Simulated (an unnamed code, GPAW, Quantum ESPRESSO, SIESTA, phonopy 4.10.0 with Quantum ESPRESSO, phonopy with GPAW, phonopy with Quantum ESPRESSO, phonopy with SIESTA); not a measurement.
# KSnICl2 (P4/mmm): zone-centre modes from displaced atoms

Aim: the zone-centre modes of KSnICl2 (P4/mmm) from the forces on displaced atoms, in more than one program.

Method: DFT LDA, plane waves, GBRV ultrasoft pseudopotentials (first level), in Quantum ESPRESSO 7.5.

The structure was built from a prototype and need not be the compound's stable phase.

## 1. Set-up

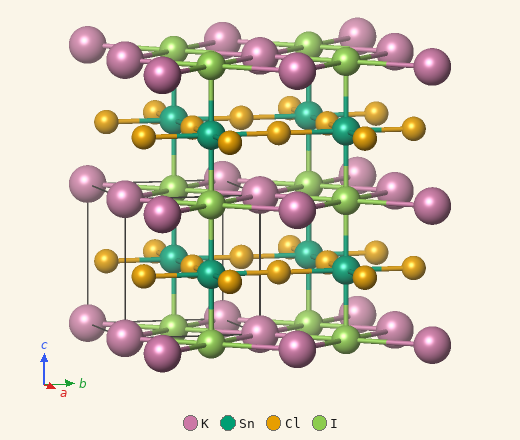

The starting structure, seen slightly off an axis (potassium pink, tin teal, chlorine orange, iodine green). 2×2×2 cells are drawn. Some periodic images of atoms are drawn too.

## 2. A first look

A cheap run with smearing and empty bands tells whether the crystal has a gap, which sets the smearing width and the k meshes later on.

This step: DFT LDA, scalar-relativistic, plane waves, PAW; PAW set soft_1 (unnamed code).

Input file input.yaml:

```yaml
crystal:
  lattice:
    - [5.5678, 0.0, 0.0]
    - [0.0, 5.5678, 0.0]
    - [0.0, 0.0, 5.5678]
  atoms:
    - { symbol: K, position: [0.0, 0.0, 0.0] }
    - { symbol: Sn, position: [0.5, 0.5, 0.5] }
    - { symbol: Cl, position: [0.5, 0.0, 0.5] }
    - { symbol: Cl, position: [0.0, 0.5, 0.5] }
    - { symbol: I, position: [0.5, 0.5, 0.0] }
kpoints:
  mp_grid: { grid: [4, 4, 4] }
hamiltonian:
  xc: lda
  pseudopotentials: { kind: paw, paw: { folder: soft_1 }, xc_functional: pbe }
scf:
  occupations: { method: gaussian, width: 0.1 }
output:
  forces: true
  stress: true
  eigenvalues: true
```

On the command line:

```
dft run input.yaml --threads 4 --pin off --max-ram 9216MiB --backend cpu --events-out ev --progress --plain --runs-dir out
```

Numbers of over 12 decimals in the logs are rounded to 6 here.

Output:

```text
Engine: dft, aarch64-unknown-linux-gnu
Pseudopotentials: kind: paw
Pseudopotential: K, paw, valence charge 9, recommended cutoff 420 eV (normal), soft_1/K.paw
Pseudopotential: Sn, paw, valence charge 14, recommended cutoff 420 eV (normal), soft_1/Sn.paw
Pseudopotential: Cl, paw, valence charge 7, recommended cutoff 420 eV (normal), soft_1/Cl.paw
Pseudopotential: I, paw, valence charge 17, recommended cutoff 420 eV (normal), soft_1/I.paw
Functional definition: SPW92
  exchange = slater_x
  correlation = pw_c
Crystal: 5 atoms, lattice volume = 172.604 Å³
Basis set: ecut = 420 eV, 3407 PW (Γ)
Bands: 33, of which v1, the nominal top of the filled ones, is band 27 counted from 1 (26 counted from 0)
Symmetry: 16 space group operations
Space group: P4/mmm (ITA 123), of the structure as read, at distance tolerance 5.6e-5 Å
k-points: 18 of 64
Non-local potential: K, projectors of the file, l = 0: 3, l = 1: 2, l = 2: 2
[...]
--- Forces (eV/Å), atoms counted from 1 ---
  atom   1  K     -0.00000000    -0.00000000     0.00000000
  atom   2  Sn     0.00000000     0.00000000     0.00000000
  atom   3  Cl    -0.00000000     0.00000000     0.00000000
  atom   4  Cl     0.00000000     0.00000000     0.00000000
  atom   5  I      0.00000000    -0.00000000     0.00000000
  max |Σ_I F_I| component: 1.93e-29 eV/Å
--- Stress (GPa, compression-positive) ---
       -1.682781       0.000000       0.000000
        0.000000      -1.682781       0.000000
        0.000000       0.000000       7.566338
  P = ⅓ Tr σ = 1.4003 GPa (14.003 kbar)
--- Band table (eV; the first three rows and the last of 18) ---
  k-point 0: bands = [... 23 lower, 1.6570, 1.8543, 2.1789, 2.1789, 6.4338, 8.1924, 8.8846, 9.0120, ... 2 higher]
  k-point 1: bands = [... 23 lower, 1.6519, 1.9822, 1.9822, 2.4305, 6.9637, 8.6317, 8.9287, 8.9699, ... 2 higher]
  k-point 2: bands = [... 23 lower, 1.6473, 1.7786, 1.7786, 4.4236, 6.6204, 8.0375, 8.5955, 8.9294, ... 2 higher]
  k-point 17: bands = [... 23 lower, 2.0899, 2.5932, 2.5932, 5.5023, 5.5023, 6.0168, 6.0924, 7.4530, ... 2 higher]
[key lines of the parts left out:]
SCF converged after 9 iterations
Free energy (F): -16825.060653 eV
Fermi energy:    5.502370 eV
```

Run time: 1.7 s. Hardware: 4 threads of Arm Neoverse V2, shared host; peak memory 0.43 GiB.

Numbers from this step:

| Item | Value |
| --- | --- |
| pressure | 1.400 GPa |
| volume per atom | 34.52 Å³ |
| gap on the k-mesh | 0 eV |

No gap opens on this mesh, so smearing is kept; the start stands at 1.4 GPa.

## 3. The level's own cell, Quantum ESPRESSO LDA

A level has its own equilibrium cell, which is sought here; levels that aren't relaxed below take the first one's cell. Plane waves with GBRV ultrasoft potentials: the basis doesn't move with the atoms and converges with the cutoff.

This step: DFT LDA, plane waves, GBRV ultrasoft pseudopotentials (Quantum ESPRESSO 7.5).

Input file relax.py:

```python
import os
import numpy as np
from ase.io import read, write
from ase.calculators.espresso import Espresso, EspressoProfile
from ase.constraints import FixSymmetry
from ase.optimize import BFGS
from ase.filters import FrechetCellFilter

def calculator(label):
    return Espresso(profile=EspressoProfile(command='mpirun -n 4 pw.x -nk 4', pseudo_dir=os.path.abspath('pseudo')), directory=label,
                    pseudopotentials={'K': 'K.upf', 'Sn': 'Sn.upf', 'Cl': 'Cl.upf', 'I': 'I.upf'}, kpts=(6, 6, 6),
                    input_data=dict(ecutwfc=54.0, ecutrho=324.0, occupations='smearing', smearing='fd', degauss=0.00735, conv_thr=1e-10,
                                    mixing_beta=0.7, electron_maxstep=200, tprnfor=True, tstress=True, disk_io='none'))

atoms = read('POSCAR')
atoms.set_constraint(FixSymmetry(atoms, symprec=1e-3))
atoms.calc = calculator('relax')
opt = BFGS(FrechetCellFilter(atoms), trajectory='relax.traj')
if not opt.run(fmax=0.002, steps=80):
    raise RuntimeError('relaxation not converged')
print('cell', atoms.cell.cellpar().round(4), 'volume per atom', round(atoms.get_volume() / len(atoms), 4))
```

Input file POSCAR:

```
K  Sn Cl I 
 1.0000000000000000
     5.5678000000000001    0.0000000000000000    0.0000000000000000
     0.0000000000000000    5.5678000000000001    0.0000000000000000
     0.0000000000000000    0.0000000000000000    5.5678000000000001
 K   Sn  Cl  I  
   1   1   2   1
Direct
  0.0000000000000000  0.0000000000000000  0.0000000000000000
  0.5000000000000000  0.5000000000000000  0.5000000000000000
  0.5000000000000000  0.0000000000000000  0.5000000000000000
  0.0000000000000000  0.5000000000000000  0.5000000000000000
  0.5000000000000000  0.5000000000000000  0.0000000000000000
```

On the command line:

```
python relax.py
```

Output:

```text
[banners, grids, parts of the stress and lines that vanish by symmetry left out]
[clock times left out]
Step          Energy          fmax
BFGS:    0    -4728.241726        1.497551
BFGS:    1    -4728.278577        1.400989
BFGS:    2    -4728.526989        0.603123
BFGS:    3    -4728.622116        0.209495
[...]
BFGS:    9    -4728.631603        0.009428
BFGS:   10    -4728.631674        0.001886
cell [ 5.3504  5.3504  6.0808 90.     90.     90.    ] volume per atom 34.814
```

Hardware: 4 MPI ranks.

Step by step:

```csv
step,energy less that of the first step (eV),volume (Å³)
1,0.0000,172.60
2,-0.0369,172.91
3,-0.2853,175.57
4,-0.3804,177.81
5,-0.3877,178.24
6,-0.3888,178.14
7,-0.3899,177.57
8,-0.3906,176.27
9,-0.3903,174.73
10,-0.3899,174.04
11,-0.3899,174.07
```

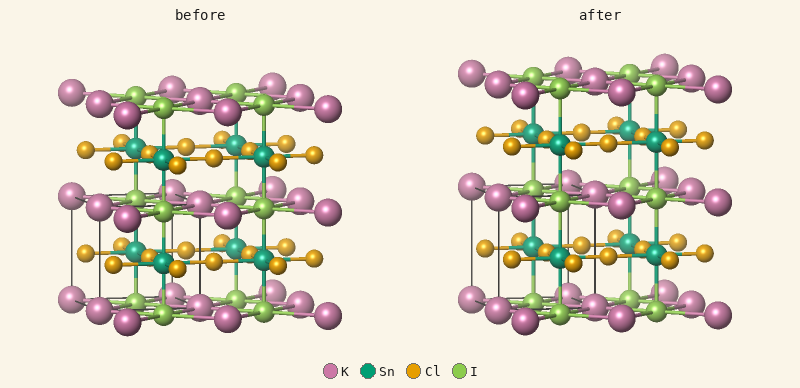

Before and after, at one scale.

```csv
"conventional cell, symmetrised",before,after,change
a (Å),5.568,5.350,-3.9 %
b (Å),5.568,5.350,-3.9 %
c (Å),5.568,6.081,+9.2 %
volume (Å³/atom),34.52,34.81,+0.8 %
```

The relaxed structure:

```xyz
5
Lattice="5.3504 0.0000 0.0000 0.0000 5.3504 0.0000 0.0000 0.0000 6.0808" Properties=species:S:1:pos:R:3 pbc="T T T"
K     0.0000    0.0000    0.0000
Sn    2.6752    2.6752    3.0404
Cl    2.6752    0.0000    3.0404
Cl    0.0000    2.6752    3.0404
I     2.6752    2.6752    0.0000
```

Worked out from the results:

```
volume per atom : 34.81 Å³
```

The cutoff is raised for this step, since the stress converges more slowly than the forces and a low one would shrink the cell.

## 4. Displaced cells, Quantum ESPRESSO LDA (own cell)

At the zone centre all cells move alike, so single atoms of the unit cell are moved, by 0.01 Å along the few directions that symmetry leaves unlike.

Input file forces.py:

```python
import os
import numpy as np
from ase.io import read, write
from ase.calculators.espresso import Espresso, EspressoProfile
from glob import glob

def calculator(label):
    return Espresso(profile=EspressoProfile(command='mpirun -n 4 pw.x -nk 4', pseudo_dir=os.path.abspath('pseudo')), directory=label,
                    pseudopotentials={'K': 'K.upf', 'Sn': 'Sn.upf', 'Cl': 'Cl.upf', 'I': 'I.upf'}, kpts=(6, 6, 6),
                    input_data=dict(ecutwfc=40.0, ecutrho=240.0, occupations='smearing', smearing='fd', degauss=0.00735, conv_thr=1e-10,
                                    mixing_beta=0.7, electron_maxstep=200, tprnfor=True, tstress=False, disk_io='none'))

forces = []
for name in sorted(glob('POSCAR-*')):
    atoms = read(name, format='vasp')
    atoms.calc = calculator(name.replace('POSCAR', 'disp'))
    forces.append(atoms.get_forces())
    print(name, 'energy', round(atoms.get_potential_energy(), 6), 'eV  largest force', round(float(abs(forces[-1]).max()), 5), 'eV/A', flush=True)
np.save('forces.npy', np.array(forces))
```

Input file POSCAR:

```
K  Sn Cl I 
 1.0000000000000000
     5.3503583999999993    0.0000000000000000    0.0000000000000000
     0.0000000000000000    5.3503583999999993    0.0000000000000000
     0.0000000000000000    0.0000000000000000    6.0807659999999997
 K   Sn  Cl  I  
   1   1   2   1
Direct
  0.0000000000000000  0.0000000000000000  0.0000000000000000
  0.5000000000000000  0.5000000000000000  0.5000000000000000
  0.5000000000000000  0.0000000000000000  0.5000000000000000
  0.0000000000000000  0.5000000000000000  0.5000000000000000
  0.5000000000000000  0.5000000000000000  0.0000000000000000
```

Input file displace.py:

```python
import phonopy
from phonopy.interface.calculator import read_crystal_structure, write_supercells_with_displacements

cell, info = read_crystal_structure('POSCAR', interface_mode='vasp')
ph = phonopy.Phonopy(cell, supercell_matrix=[1, 1, 1], primitive_matrix='P')
ph.generate_displacements(distance=0.01)
write_supercells_with_displacements('vasp', ph.supercell, ph.supercells_with_displacements)
ph.save('phonopy_disp.yaml')
print(len(ph.supercells_with_displacements), 'displaced supercells of', len(ph.supercell), 'atoms')
```

On the command line:

```
python displace.py
python forces.py
```

Output:

```text
POSCAR-001 energy -4728.473108 eV  largest force 0.00349 eV/A
POSCAR-002 energy -4728.472992 eV  largest force 0.02405 eV/A
POSCAR-003 energy -4728.473103 eV  largest force 0.00895 eV/A
POSCAR-004 energy -4728.473009 eV  largest force 0.0191 eV/A
```

The largest force components lie between 0.0035 and 0.024 eV/Å; forces this small want a tight SCF. The forces are taken at 40 Ry, well under the cutoff of the relaxation, so they carry a larger basis error.

## 5. From forces to phonons, Quantum ESPRESSO LDA (own cell)

Forces over shifts give the constants, symmetry fills in the rest, and the drift of the forces is removed so that the acoustic modes vanish at Γ.

Input file phonons.py:

```python
import numpy as np
import phonopy

ph = phonopy.load('phonopy_disp.yaml', produce_fc=False, is_nac=False)
f = np.load('forces.npy')
ph.forces = f - f.mean(axis=1, keepdims=True)
ph.produce_force_constants()
ph.symmetrize_force_constants()
ph.run_qpoints([[0, 0, 0]])
print('THz', np.round(ph.qpoints.frequencies[0], 3))
ph.set_irreps([0, 0, 0], degeneracy_tolerance=0.05)
ph.show_irreps()
```

On the command line:

```
python phonons.py
```

Output:

```text
THz [-2.258 -1.245 -1.245 -1.217 -0.    -0.     0.     1.05   1.05   1.451
  1.686  1.686  3.309  3.715  3.715]

-------------------------------
  Irreducible representations
-------------------------------
q-point: [0. 0. 0.]
Point group: 4/mmm
Point group at q-point: 4/mmm

Original rotation matrices:

     1         2         3         4         5         6
 --------  --------  --------  --------  --------  --------
  1  0  0  -1  0  0   0 -1  0   0  1  0  -1  0  0   1  0  0
  0  1  0   0 -1  0   1  0  0  -1  0  0   0 -1  0   0  1  0
  0  0  1   0  0 -1   0  0  1   0  0 -1   0  0  1   0  0 -1

     7         8         9        10        11        12
 --------  --------  --------  --------  --------  --------
  0  1  0   0 -1  0   1  0  0  -1  0  0   0 -1  0   0  1  0
 -1  0  0   1  0  0   0 -1  0   0  1  0  -1  0  0   1  0  0
  0  0  1   0  0 -1   0  0 -1   0  0  1   0  0 -1   0  0  1

    13        14        15        16
 --------  --------  --------  --------
 -1  0  0   1  0  0   0  1  0   0 -1  0
  0  1  0   0 -1  0   1  0  0  -1  0  0
  0  0 -1   0  0  1   0  0 -1   0  0  1

Transformation matrix:

 1.000  0.000  0.000
 0.000  1.000  0.000
 0.000  0.000  1.000

Rotation matrices after transformation matrix:

     E         i        C4        S4        C2        sgh
 --------  --------  --------  --------  --------  --------
  1  0  0  -1  0  0   0 -1  0   0  1  0  -1  0  0   1  0  0
  0  1  0   0 -1  0   1  0  0  -1  0  0   0 -1  0   0  1  0
  0  0  1   0  0 -1   0  0  1   0  0 -1   0  0  1   0  0 -1

    C4        S4        C2'       sgv      C2''       sgd
 --------  --------  --------  --------  --------  --------
  0  1  0   0 -1  0   1  0  0  -1  0  0   0 -1  0   0  1  0
 -1  0  0   1  0  0   0 -1  0   0  1  0  -1  0  0   1  0  0
  0  0  1   0  0 -1   0  0 -1   0  0  1   0  0 -1   0  0  1

    C2'       sgv      C2''       sgd
 --------  --------  --------  --------
 -1  0  0   1  0  0   0  1  0   0 -1  0
  0  1  0   0 -1  0   1  0  0  -1  0  0
  0  0 -1   0  0  1   0  0 -1   0  0  1

Character table:

  1 (  -2.258): A2u
    ( 1,   0.0) ( 1, 180.0) ( 1,   0.0) ( 1, 180.0) ( 1,   0.0) ( 1, 180.0)
    ( 1,   0.0) ( 1, 180.0) ( 1, 180.0) ( 1,   0.0) ( 1, 180.0) ( 1,   0.0)
    ( 1, 180.0) ( 1,   0.0) ( 1, 180.0) ( 1,   0.0)

  2 (  -1.245): Not found. Try adjusting tolerance value in IRREPS.
    ( 3,   0.0) ( 3, 180.0) ( 1, 180.0) ( 1,   0.0) ( 1, 180.0) ( 1,   0.0)
    ( 1, 180.0) ( 1,   0.0) ( 1, 180.0) ( 1,   0.0) ( 1,   0.0) ( 1, 180.0)
    ( 1, 180.0) ( 1,   0.0) ( 1,   0.0) ( 1, 180.0)

  5 (  -0.000): Not found. Try adjusting tolerance value in IRREPS.
    ( 3,   0.0) ( 3, 180.0) ( 1,   0.0) ( 1, 180.0) ( 1, 180.0) ( 1,   0.0)
    ( 1,   0.0) ( 1, 180.0) ( 1, 180.0) ( 1,   0.0) ( 1, 180.0) ( 1,   0.0)
    ( 1, 180.0) ( 1,   0.0) ( 1, 180.0) ( 1,   0.0)

  8 (   1.050): Eu
    ( 2,   0.0) ( 2, 180.0) ( 0,   0.0) ( 0,   0.0) ( 2, 180.0) ( 2,   0.0)
    ( 0,   0.0) ( 0,   0.0) ( 0,   0.0) ( 0,   0.0) ( 0,   0.0) ( 0,   0.0)
    ( 0,   0.0) ( 0,   0.0) ( 0,   0.0) ( 0,   0.0)

 10 (   1.451): A2u
    ( 1,   0.0) ( 1, 180.0) ( 1,   0.0) ( 1, 180.0) ( 1,   0.0) ( 1, 180.0)
    ( 1,   0.0) ( 1, 180.0) ( 1, 180.0) ( 1,   0.0) ( 1, 180.0) ( 1,   0.0)
    ( 1, 180.0) ( 1,   0.0) ( 1, 180.0) ( 1,   0.0)

 11 (   1.686): Eu
    ( 2,   0.0) ( 2, 180.0) ( 0,   0.0) ( 0,   0.0) ( 2, 180.0) ( 2,   0.0)
    ( 0,   0.0) ( 0,   0.0) ( 0,   0.0) ( 0,   0.0) ( 0,   0.0) ( 0,   0.0)
    ( 0,   0.0) ( 0,   0.0) ( 0,   0.0) ( 0,   0.0)

 13 (   3.309): A2u
    ( 1,   0.0) ( 1, 180.0) ( 1,   0.0) ( 1, 180.0) ( 1,   0.0) ( 1, 180.0)
    ( 1,   0.0) ( 1, 180.0) ( 1, 180.0) ( 1,   0.0) ( 1, 180.0) ( 1,   0.0)
    ( 1, 180.0) ( 1,   0.0) ( 1, 180.0) ( 1,   0.0)

 14 (   3.715): Eu
    ( 2,   0.0) ( 2, 180.0) ( 0,   0.0) ( 0,   0.0) ( 2, 180.0) ( 2,   0.0)
    ( 0,   0.0) ( 0,   0.0) ( 0,   0.0) ( 0,   0.0) ( 0,   0.0) ( 0,   0.0)
    ( 0,   0.0) ( 0,   0.0) ( 0,   0.0) ( 0,   0.0)
```

Numbers from this step:

| Quantity | Value |
| --- | --- |
| highest optical zone-centre mode (no LO-TO term) | 123.9 cm⁻¹ |
| lowest optical zone-centre mode | -75.32 cm⁻¹ |

No LO-TO term; unit eigenvectors of the mass-weighted matrix. The modes at Γ (shares of kinetic energy by element, %) (negative means imaginary):

```csv
mode,frequency (cm⁻¹),K %,Sn %,Cl %,I %
1,-75.3,67,0,33,0
2,-41.5,40,2,54,4
3,-41.5,40,2,54,4
4,-40.6,0,0,100,0
5,0.0,11,33,20,36
6,0.0,11,33,20,36
7,0.0,11,33,20,36
8,35.0,29,9,5,57
9,35.0,29,9,5,57
10,48.4,22,8,46,24
11,56.2,20,35,41,4
12,56.2,20,35,41,4
13,110.4,0,58,1,40
14,123.9,0,21,79,0
15,123.9,0,21,79,0
```

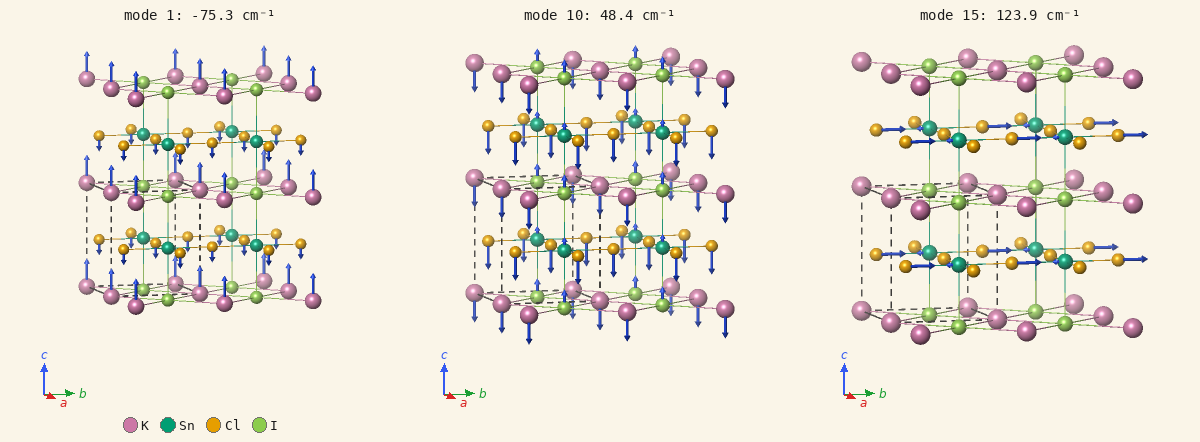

Displacement patterns of modes 1, 10 and 15 at Γ; arrows are exaggerated. 2×2×2 cells are drawn. Some periodic images of atoms are drawn too.

The lowest optical mode at Γ is imaginary, 75i cm⁻¹.

## 6. Forces on displaced atoms, GPAW LDA

Plane waves don't move with the atoms and converge with the cutoff; the PAW setups add fixed atomic parts.

This step: DFT LDA, scalar-relativistic, plane waves, GPAW PAW setups (GPAW 26.7.0).

Input file forces.py:

```python
import os
import numpy as np
from ase.io import read, write
from gpaw import GPAW, PW, FermiDirac
from glob import glob
from ase.parallel import parprint, world

def calculator(label):
    return GPAW(mode=PW(500), xc='LDA', kpts={'size': (8, 8, 6), 'gamma': True}, occupations=FermiDirac(0.1),
                convergence={'forces': 1e-4, 'density': 1e-7}, maxiter=200, txt=label + '.txt')

forces = []
for name in sorted(glob('POSCAR-*')):
    atoms = read(name, format='vasp')
    atoms.calc = calculator(name.replace('POSCAR', 'disp'))
    forces.append(atoms.get_forces())
    parprint(name, 'energy', round(atoms.get_potential_energy(), 6), 'eV  largest force', round(float(abs(forces[-1]).max()), 5), 'eV/A', flush=True)
if world.rank == 0:
    np.save('forces.npy', np.array(forces))
```

POSCAR is that of step 4.

displace.py is that of step 4.

On the command line:

```
python displace.py
mpirun -n 4 gpaw python forces.py
```

Output:

```text
POSCAR-001 energy -18.231838 eV  largest force 0.00349 eV/A
POSCAR-002 energy -18.231696 eV  largest force 0.02412 eV/A
POSCAR-003 energy -18.231805 eV  largest force 0.00851 eV/A
POSCAR-004 energy -18.231751 eV  largest force 0.01884 eV/A
```

Worked out from the results:

```
net force left over, by displaced cell : 1.00e-5, 3.00e-5, 1.00e-5, 0 eV/Å
```

The largest force components lie between 0.0035 and 0.024 eV/Å; forces this small want a tight SCF.

[end of part 1 of 2]

[Host names and launcher messages were left out of these logs when they were recorded.]

[Logs are printed without paths, hosts, clocks, repeated set-up lines and the standing remarks that a program may print on its own settings, such as how far it seeks lower states.]

[Hosts, paths, dates, database ids (printed as entryN), source tags and the programs' standing remarks are cut or masked in the printed files.]
